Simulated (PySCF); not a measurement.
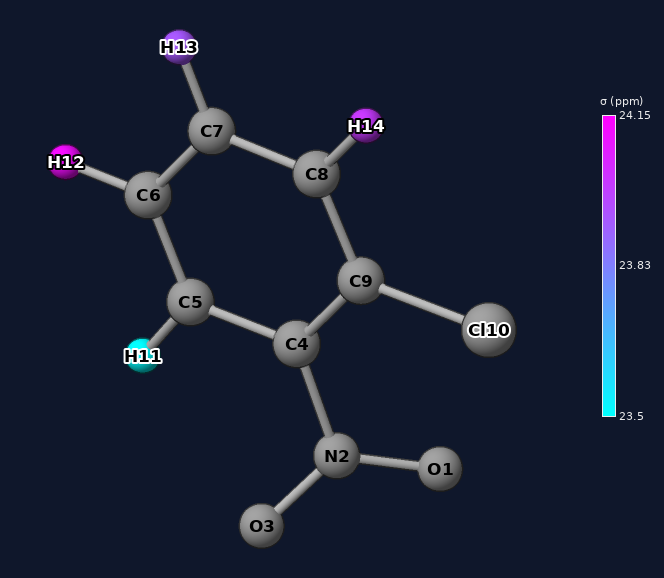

Atoms are coloured by their isotropic NMR shieldings (H only, the others grey). The computed structure is the end point of a PBE0-D3(BJ)/def2-SVP optimisation. No frequency run is at hand to confirm it as a minimum. Method: GIAO WP04/pcSseg-1 NMR shielding, non-relativistic, IEF-PCM chloroform (PySCF 2.14.0).

List the isotropic NMR shieldings of the H atoms.

```tsv
atom	σ (ppm)
H11	23.51
H12	24.12
H13	23.93
H14	24.00
```

Run time: the WP04/pcSseg-1 NMR shielding run behind this (14 atoms in its input) needed 17 s (wall time) on one thread of AMD EPYC 9R45, with a peak memory of 1.3 GiB. The host was shared, so the time is rough.
